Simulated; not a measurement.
# Run report: SiHCl2F, molecular dynamics (part 1 of 3)

- system: SiHCl2F
- method: RKS PBE-D4/def2-SVP

It belongs to a series of runs on one base structure; here: dynamics from the highest image of the converged band. Figures and captions count atoms from 1; the log counts them from 0 in places.

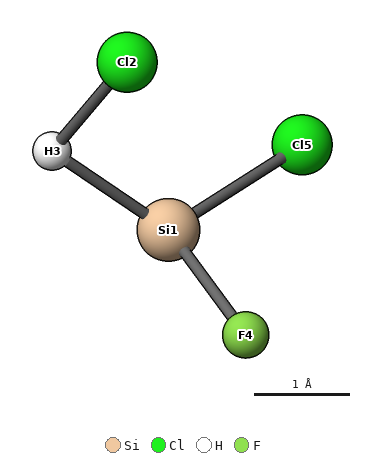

**Figure 1.** The input geometry (ball-and-stick view, seen at a tilt; atoms are numbered from 1 in the order of the input). Bond lengths as drawn: Cl–H 1.61 Å, Cl–Si 2.07 Å, F–Si 1.63 Å and H–Si 1.64 Å.

**Summary**

| quantity | value |
| --- | --- |
| outcome | finished |
| mean temperature over the second half | 3100 K |
| trajectory | 200 steps, 100 fs |
| ensemble | nve |
| temperature in the input | 300.0 K |
| time step | 0.5 fs |
| potential energy (last step) | −35630.0453 eV |
| mean-field energy (last step) | −35629.9031 eV |
| largest force (length of the vector) (last step) | 3.439 eV/Å |
| hardware | 1 thread of Arm Neoverse V2, 24 GiB of memory available, shared host |
| wall time | 6.2 min |
| peak memory | 0.12 GiB |

**Remarks**

So short a trajectory is not equilibrated.

**Input file**
```yaml
crystal:
  periodic: [false, false, false]
  atoms:
    - { symbol: Si, position_ang: [0.197436, -0.013026, -0.475734] }
    - { symbol: Cl, position_ang: [1.170973, -0.04613, 1.8582] }
    - { symbol: H, position_ang: [1.634779, 0.029893, 0.314737] }
    - { symbol: F, position_ang: [-0.799813, 1.27534, -0.361802] }
    - { symbol: Cl, position_ang: [-1.028276, -1.686778, -0.503799] }
basis:
  gaussian: { orbitals: def2-SVP }
hamiltonian:
  xc: pbe
  dispersion: d4
md:
  timestep: 0.5
  n_steps: 200
  ensemble: nve
  temperature: 300.0
  initial_velocities: maxwell_boltzmann
  seed: 2574
```

Launch command:
```bash
dft run input.yaml --threads 1 --pin off --max-ram 2048MiB --backend cpu --events-out ev --progress --plain --runs-dir out
```

**Log**
```
Engine: dft, aarch64-unknown-linux-gnu
Functional definition: PBE
  parameter kappa = 0.804
  parameter beta = 0.06672455060314922
  exchange = pbe_x(kappa = kappa, mu = beta*pi^2/3)
  correlation = pbe_c(beta = beta)
792 factors; their error is unknown
mean field evaluation 1: about -35626.4273 eV, gradient 3.2e1 eV
mean field evaluation 2: about -35616.6778 eV, gradient 8.2e1 eV
mean field evaluation 4: about -35628.2549 eV, gradient 3.7e0 eV
mean field evaluation 8: about -35628.2987 eV, gradient 1.5e-1 eV
mean field evaluation 16: about -35628.2358 eV, gradient 3.0e-5 eV
mean field -35628.23575245 eV, -1309.3135142169 hartree, gradient 3.0e-5 eV, S^2 0.000000; 0 other end points of the search recorded, 0 dependent functions left out
the calculation of the forces begins
reference -35628.23577834 eV, -1309.3135151683 hartree; 29, 29 occupied and 44, 44 virtual orbitals, 792 factors
md step     0: t =     0.00 fs  T =   300.0 K  F+E_penalty+E_count = -35628.37743831 eV  E_kin = 0.116334 eV  conserved = -35628.26110432 eV  (26 SCF iters)
these checks for a lower state are left out or cut short: starts, cluster_reference, orbital_swaps, neighbouring_geometries, increment
792 factors; their error is unknown
mean field -35628.23504388 eV, -1309.3134881776 hartree, gradient 9.5e-6 eV, S^2 0.000000; 0 other end points of the search recorded, 0 dependent functions left out
the calculation of the forces begins
reference -35628.23506978 eV, -1309.3134891294 hartree; 29, 29 occupied and 44, 44 virtual orbitals, 792 factors
md step     1: t =     0.50 fs  T =   298.3 K  F+E_penalty+E_count = -35628.37679702 eV  E_kin = 0.115693 eV  conserved = -35628.26110394 eV  (31 SCF iters)
[... from here on the SCF iterations and repeated set-up lines of each step are left out, up to the last step ...]
md step     2: t =     1.00 fs  T =   293.8 K  F+E_penalty+E_count = -35628.37503247 eV  E_kin = 0.113932 eV  conserved = -35628.26110004 eV  (31 SCF iters)
md step     3: t =     1.50 fs  T =   286.6 K  F+E_penalty+E_count = -35628.37221925 eV  E_kin = 0.111127 eV  conserved = -35628.26109256 eV  (31 SCF iters)
md step     4: t =     2.00 fs  T =   277.0 K  F+E_penalty+E_count = -35628.36848479 eV  E_kin = 0.107403 eV  conserved = -35628.26108219 eV  (31 SCF iters)
md step     5: t =     2.50 fs  T =   265.4 K  F+E_penalty+E_count = -35628.36400208 eV  E_kin = 0.102933 eV  conserved = -35628.26106941 eV  (31 SCF iters)
md step     6: t =     3.00 fs  T =   252.5 K  F+E_penalty+E_count = -35628.35898173 eV  E_kin = 0.097927 eV  conserved = -35628.26105492 eV  (31 SCF iters)
md step     7: t =     3.50 fs  T =   238.9 K  F+E_penalty+E_count = -35628.35366176 eV  E_kin = 0.092622 eV  conserved = -35628.26103931 eV  (31 SCF iters)
md step     8: t =     4.00 fs  T =   225.1 K  F+E_penalty+E_count = -35628.34829680 eV  E_kin = 0.087274 eV  conserved = -35628.26102310 eV  (29 SCF iters)
md step     9: t =     4.50 fs  T =   211.8 K  F+E_penalty+E_count = -35628.34314741 eV  E_kin = 0.082140 eV  conserved = -35628.26100742 eV  (29 SCF iters)
md step    10: t =     5.00 fs  T =   199.8 K  F+E_penalty+E_count = -35628.33846744 eV  E_kin = 0.077475 eV  conserved = -35628.26099276 eV  (30 SCF iters)
md step    11: t =     5.50 fs  T =   189.6 K  F+E_penalty+E_count = -35628.33449386 eV  E_kin = 0.073514 eV  conserved = -35628.26097977 eV  (30 SCF iters)
md step    12: t =     6.00 fs  T =   181.7 K  F+E_penalty+E_count = -35628.33143653 eV  E_kin = 0.070468 eV  conserved = -35628.26096901 eV  (30 SCF iters)
md step    13: t =     6.50 fs  T =   176.7 K  F+E_penalty+E_count = -35628.32946955 eV  E_kin = 0.068509 eV  conserved = -35628.26096093 eV  (30 SCF iters)
md step    14: t =     7.00 fs  T =   174.8 K  F+E_penalty+E_count = -35628.32872483 eV  E_kin = 0.067769 eV  conserved = -35628.26095579 eV  (29 SCF iters)
md step    15: t =     7.50 fs  T =   176.2 K  F+E_penalty+E_count = -35628.32928828 eV  E_kin = 0.068335 eV  conserved = -35628.26095357 eV  (29 SCF iters)
md step    16: t =     8.00 fs  T =   181.1 K  F+E_penalty+E_count = -35628.33120005 eV  E_kin = 0.070246 eV  conserved = -35628.26095423 eV  (29 SCF iters)
md step    17: t =     8.50 fs  T =   189.5 K  F+E_penalty+E_count = -35628.33445825 eV  E_kin = 0.073501 eV  conserved = -35628.26095715 eV  (27 SCF iters)
md step    18: t =     9.00 fs  T =   201.3 K  F+E_penalty+E_count = -35628.33902846 eV  E_kin = 0.078067 eV  conserved = -35628.26096144 eV  (29 SCF iters)
md step    19: t =     9.50 fs  T =   216.3 K  F+E_penalty+E_count = -35628.34485836 eV  E_kin = 0.083893 eV  conserved = -35628.26096583 eV  (29 SCF iters)
md step    20: t =    10.00 fs  T =   234.5 K  F+E_penalty+E_count = -35628.35189799 eV  E_kin = 0.090929 eV  conserved = -35628.26096874 eV  (29 SCF iters)
md step    21: t =    10.50 fs  T =   255.7 K  F+E_penalty+E_count = -35628.36012490 eV  E_kin = 0.099157 eV  conserved = -35628.26096836 eV  (29 SCF iters)
md step    22: t =    11.00 fs  T =   280.1 K  F+E_penalty+E_count = -35628.36957201 eV  E_kin = 0.108609 eV  conserved = -35628.26096256 eV  (30 SCF iters)
md step    23: t =    11.50 fs  T =   307.9 K  F+E_penalty+E_count = -35628.38035676 eV  E_kin = 0.119407 eV  conserved = -35628.26094999 eV  (30 SCF iters)
md step    24: t =    12.00 fs  T =   339.8 K  F+E_penalty+E_count = -35628.39270413 eV  E_kin = 0.131774 eV  conserved = -35628.26092974 eV  (30 SCF iters)
md step    25: t =    12.50 fs  T =   376.7 K  F+E_penalty+E_count = -35628.40695963 eV  E_kin = 0.146058 eV  conserved = -35628.26090140 eV  (30 SCF iters)
md step    26: t =    13.00 fs  T =   419.6 K  F+E_penalty+E_count = -35628.42358780 eV  E_kin = 0.162721 eV  conserved = -35628.26086672 eV  (30 SCF iters)
md step    27: t =    13.50 fs  T =   470.2 K  F+E_penalty+E_count = -35628.44314647 eV  E_kin = 0.182319 eV  conserved = -35628.26082755 eV  (30 SCF iters)
md step    28: t =    14.00 fs  T =   529.8 K  F+E_penalty+E_count = -35628.46624623 eV  E_kin = 0.205456 eV  conserved = -35628.26078978 eV  (30 SCF iters, 3 dispersion substeps)
md step    29: t =    14.50 fs  T =   600.2 K  F+E_penalty+E_count = -35628.49348356 eV  E_kin = 0.232726 eV  conserved = -35628.26075726 eV  (30 SCF iters, 3 dispersion substeps)
md step    30: t =    15.00 fs  T =   682.5 K  F+E_penalty+E_count = -35628.52537710 eV  E_kin = 0.264643 eV  conserved = -35628.26073424 eV  (28 SCF iters, 3 dispersion substeps)
md step    31: t =    15.50 fs  T =   777.7 K  F+E_penalty+E_count = -35628.56230909 eV  E_kin = 0.301586 eV  conserved = -35628.26072350 eV  (28 SCF iters, 3 dispersion substeps)
md step    32: t =    16.00 fs  T =   886.5 K  F+E_penalty+E_count = -35628.60449158 eV  E_kin = 0.343766 eV  conserved = -35628.26072573 eV  (28 SCF iters, 3 dispersion substeps)
md step    33: t =    16.50 fs  T =  1008.9 K  F+E_penalty+E_count = -35628.65196648 eV  E_kin = 0.391227 eV  conserved = -35628.26073928 eV  (28 SCF iters, 3 dispersion substeps)
md step    34: t =    17.00 fs  T =  1144.7 K  F+E_penalty+E_count = -35628.70464071 eV  E_kin = 0.443880 eV  conserved = -35628.26076077 eV  (28 SCF iters, 3 dispersion substeps)
md step    35: t =    17.50 fs  T =  1293.4 K  F+E_penalty+E_count = -35628.76234777 eV  E_kin = 0.501562 eV  conserved = -35628.26078595 eV  (28 SCF iters, 3 dispersion substeps)
md step    36: t =    18.00 fs  T =  1454.7 K  F+E_penalty+E_count = -35628.82491867 eV  E_kin = 0.564107 eV  conserved = -35628.26081176 eV  (27 SCF iters, 3 dispersion substeps)
md step    37: t =    18.50 fs  T =  1628.2 K  F+E_penalty+E_count = -35628.89223839 eV  E_kin = 0.631401 eV  conserved = -35628.26083742 eV  (27 SCF iters, 3 dispersion substeps)
md step    38: t =    19.00 fs  T =  1813.9 K  F+E_penalty+E_count = -35628.96426741 eV  E_kin = 0.703404 eV  conserved = -35628.26086314 eV  (28 SCF iters, 3 dispersion substeps)
md step    39: t =    19.50 fs  T =  2011.8 K  F+E_penalty+E_count = -35629.04102610 eV  E_kin = 0.780132 eV  conserved = -35628.26089432 eV  (28 SCF iters, 3 dispersion substeps)
md step    40: t =    20.00 fs  T =  2221.9 K  F+E_penalty+E_count = -35629.12252867 eV  E_kin = 0.861592 eV  conserved = -35628.26093665 eV  (27 SCF iters, 3 dispersion substeps)
md step    41: t =    20.50 fs  T =  2443.9 K  F+E_penalty+E_count = -35629.20869140 eV  E_kin = 0.947695 eV  conserved = -35628.26099675 eV  (26 SCF iters, 3 dispersion substeps)
md step    42: t =    21.00 fs  T =  2677.1 K  F+E_penalty+E_count = -35629.29922517 eV  E_kin = 1.038144 eV  conserved = -35628.26108099 eV  (27 SCF iters, 3 dispersion substeps)
md step    43: t =    21.50 fs  T =  2920.1 K  F+E_penalty+E_count = -35629.39353678 eV  E_kin = 1.132344 eV  conserved = -35628.26119237 eV  (28 SCF iters, 3 dispersion substeps)
md step    44: t =    22.00 fs  T =  3170.2 K  F+E_penalty+E_count = -35629.49067025 eV  E_kin = 1.229341 eV  conserved = -35628.26132909 eV  (28 SCF iters, 3 dispersion substeps)
md step    45: t =    22.50 fs  T =  3424.2 K  F+E_penalty+E_count = -35629.58931029 eV  E_kin = 1.327826 eV  conserved = -35628.26148476 eV  (28 SCF iters, 3 dispersion substeps)
md step    46: t =    23.00 fs  T =  3677.9 K  F+E_penalty+E_count = -35629.68784986 eV  E_kin = 1.426199 eV  conserved = -35628.26165040 eV  (28 SCF iters, 3 dispersion substeps)
md step    47: t =    23.50 fs  T =  3926.7 K  F+E_penalty+E_count = -35629.78450285 eV  E_kin = 1.522687 eV  conserved = -35628.26181538 eV  (28 SCF iters, 3 dispersion substeps)
md step    48: t =    24.00 fs  T =  4165.9 K  F+E_penalty+E_count = -35629.87744050 eV  E_kin = 1.615470 eV  conserved = -35628.26197049 eV  (27 SCF iters, 3 dispersion substeps)
md step    49: t =    24.50 fs  T =  4391.2 K  F+E_penalty+E_count = -35629.96491720 eV  E_kin = 1.702808 eV  conserved = -35628.26210914 eV  (27 SCF iters, 3 dispersion substeps)
md step    50: t =    25.00 fs  T =  4598.3 K  F+E_penalty+E_count = -35630.04536720 eV  E_kin = 1.783140 eV  conserved = -35628.26222679 eV  (28 SCF iters, 3 dispersion substeps)
md step    51: t =    25.50 fs  T =  4784.0 K  F+E_penalty+E_count = -35630.11747236 eV  E_kin = 1.855151 eV  conserved = -35628.26232144 eV  (27 SCF iters, 3 dispersion substeps)
md step    52: t =    26.00 fs  T =  4945.6 K  F+E_penalty+E_count = -35630.18019715 eV  E_kin = 1.917804 eV  conserved = -35628.26239274 eV  (26 SCF iters, 3 dispersion substeps)
md step    53: t =    26.50 fs  T =  5081.1 K  F+E_penalty+E_count = -35630.23279797 eV  E_kin = 1.970357 eV  conserved = -35628.26244135 eV  (26 SCF iters, 3 dispersion substeps)
md step    54: t =    27.00 fs  T =  5189.4 K  F+E_penalty+E_count = -35630.27481525 eV  E_kin = 2.012346 eV  conserved = -35628.26246915 eV  (26 SCF iters, 3 dispersion substeps)
md step    55: t =    27.50 fs  T =  5269.9 K  F+E_penalty+E_count = -35630.30604928 eV  E_kin = 2.043570 eV  conserved = -35628.26247938 eV  (26 SCF iters, 3 dispersion substeps)
md step    56: t =    28.00 fs  T =  5322.7 K  F+E_penalty+E_count = -35630.32652373 eV  E_kin = 2.064050 eV  conserved = -35628.26247402 eV  (26 SCF iters, 3 dispersion substeps)
md step    57: t =    28.50 fs  T =  5348.4 K  F+E_penalty+E_count = -35630.33644935 eV  E_kin = 2.073993 eV  conserved = -35628.26245652 eV  (27 SCF iters, 3 dispersion substeps)
md step    58: t =    29.00 fs  T =  5347.8 K  F+E_penalty+E_count = -35630.33618128 eV  E_kin = 2.073752 eV  conserved = -35628.26242928 eV  (26 SCF iters, 3 dispersion substeps)
md step    59: t =    29.50 fs  T =  5322.1 K  F+E_penalty+E_count = -35630.32618306 eV  E_kin = 2.063788 eV  conserved = -35628.26239510 eV  (26 SCF iters, 3 dispersion substeps)
md step    60: t =    30.00 fs  T =  5272.7 K  F+E_penalty+E_count = -35630.30698877 eV  E_kin = 2.044633 eV  conserved = -35628.26235597 eV  (26 SCF iters, 3 dispersion substeps)
md step    61: t =    30.50 fs  T =  5201.0 K  F+E_penalty+E_count = -35630.27917387 eV  E_kin = 2.016860 eV  conserved = -35628.26231400 eV  (27 SCF iters, 3 dispersion substeps)
md step    62: t =    31.00 fs  T =  5108.7 K  F+E_penalty+E_count = -35630.24332859 eV  E_kin = 1.981058 eV  conserved = -35628.26227054 eV  (27 SCF iters, 3 dispersion substeps)
md step    63: t =    31.50 fs  T =  4997.2 K  F+E_penalty+E_count = -35630.20003678 eV  E_kin = 1.937809 eV  conserved = -35628.26222743 eV  (27 SCF iters, 3 dispersion substeps)
md step    64: t =    32.00 fs  T =  4867.9 K  F+E_penalty+E_count = -35630.14985553 eV  E_kin = 1.887670 eV  conserved = -35628.26218570 eV  (27 SCF iters, 3 dispersion substeps)
md step    65: t =    32.50 fs  T =  4722.1 K  F+E_penalty+E_count = -35630.09329982 eV  E_kin = 1.831154 eV  conserved = -35628.26214572 eV  (27 SCF iters, 3 dispersion substeps)
md step    66: t =    33.00 fs  T =  4561.2 K  F+E_penalty+E_count = -35630.03083423 eV  E_kin = 1.768725 eV  conserved = -35628.26210882 eV  (26 SCF iters, 3 dispersion substeps)
md step    67: t =    33.50 fs  T =  4386.0 K  F+E_penalty+E_count = -35629.96286426 eV  E_kin = 1.700789 eV  conserved = -35628.26207494 eV  (26 SCF iters, 3 dispersion substeps)
md step    68: t =    34.00 fs  T =  4197.5 K  F+E_penalty+E_count = -35629.88973792 eV  E_kin = 1.627694 eV  conserved = -35628.26204387 eV  (27 SCF iters, 3 dispersion substeps)
md step    69: t =    34.50 fs  T =  3996.4 K  F+E_penalty+E_count = -35629.81175088 eV  E_kin = 1.549735 eV  conserved = -35628.26201596 eV  (27 SCF iters, 3 dispersion substeps)
md step    70: t =    35.00 fs  T =  3783.5 K  F+E_penalty+E_count = -35629.72915417 eV  E_kin = 1.467164 eV  conserved = -35628.26199029 eV  (27 SCF iters, 3 dispersion substeps)
md step    71: t =    35.50 fs  T =  3559.3 K  F+E_penalty+E_count = -35629.64217609 eV  E_kin = 1.380210 eV  conserved = -35628.26196561 eV  (27 SCF iters, 3 dispersion substeps)
md step    72: t =    36.00 fs  T =  3324.4 K  F+E_penalty+E_count = -35629.55105790 eV  E_kin = 1.289119 eV  conserved = -35628.26193887 eV  (27 SCF iters, 3 dispersion substeps)
md step    73: t =    36.50 fs  T =  3079.6 K  F+E_penalty+E_count = -35629.45611644 eV  E_kin = 1.194212 eV  conserved = -35628.26190404 eV  (27 SCF iters, 3 dispersion substeps)
md step    74: t =    37.00 fs  T =  2826.3 K  F+E_penalty+E_count = -35629.35784858 eV  E_kin = 1.095997 eV  conserved = -35628.26185166 eV  (27 SCF iters, 3 dispersion substeps)
md step    75: t =    37.50 fs  T =  2566.7 K  F+E_penalty+E_count = -35629.25708849 eV  E_kin = 0.995319 eV  conserved = -35628.26176939 eV  (27 SCF iters, 3 dispersion substeps)
md step    76: t =    38.00 fs  T =  2304.3 K  F+E_penalty+E_count = -35629.15521506 eV  E_kin = 0.893575 eV  conserved = -35628.26164030 eV  (27 SCF iters, 3 dispersion substeps)
md step    77: t =    38.50 fs  T =  2044.8 K  F+E_penalty+E_count = -35629.05439859 eV  E_kin = 0.792947 eV  conserved = -35628.26145190 eV  (27 SCF iters, 3 dispersion substeps)
md step    78: t =    39.00 fs  T =  1796.4 K  F+E_penalty+E_count = -35628.95780353 eV  E_kin = 0.696607 eV  conserved = -35628.26119671 eV  (27 SCF iters, 3 dispersion substeps)
md step    79: t =    39.50 fs  T =  1569.9 K  F+E_penalty+E_count = -35628.86967079 eV  E_kin = 0.608788 eV  conserved = -35628.26088255 eV  (28 SCF iters, 3 dispersion substeps)
md step    80: t =    40.00 fs  T =  1378.7 K  F+E_penalty+E_count = -35628.79515749 eV  E_kin = 0.534620 eV  conserved = -35628.26053783 eV  (28 SCF iters, 3 dispersion substeps)
md step    81: t =    40.50 fs  T =  1236.9 K  F+E_penalty+E_count = -35628.73985150 eV  E_kin = 0.479638 eV  conserved = -35628.26021367 eV  (28 SCF iters, 3 dispersion substeps)
md step    82: t =    41.00 fs  T =  1157.8 K  F+E_penalty+E_count = -35628.70895476 eV  E_kin = 0.448981 eV  conserved = -35628.25997414 eV  (28 SCF iters, 3 dispersion substeps)
md step    83: t =    41.50 fs  T =  1151.2 K  F+E_penalty+E_count = -35628.70627935 eV  E_kin = 0.446400 eV  conserved = -35628.25987971 eV  (28 SCF iters, 3 dispersion substeps)
md step    84: t =    42.00 fs  T =  1220.7 K  F+E_penalty+E_count = -35628.73332774 eV  E_kin = 0.473360 eV  conserved = -35628.25996749 eV  (27 SCF iters, 3 dispersion substeps)
md step    85: t =    42.50 fs  T =  1363.0 K  F+E_penalty+E_count = -35628.78877182 eV  E_kin = 0.528538 eV  conserved = -35628.26023424 eV  (27 SCF iters, 3 dispersion substeps)
md step    86: t =    43.00 fs  T =  1567.7 K  F+E_penalty+E_count = -35628.86855317 eV  E_kin = 0.607917 eV  conserved = -35628.26063632 eV  (26 SCF iters, 3 dispersion substeps)
md step    87: t =    43.50 fs  T =  1819.3 K  F+E_penalty+E_count = -35628.96659666 eV  E_kin = 0.705493 eV  conserved = -35628.26110349 eV  (26 SCF iters, 3 dispersion substeps)
```
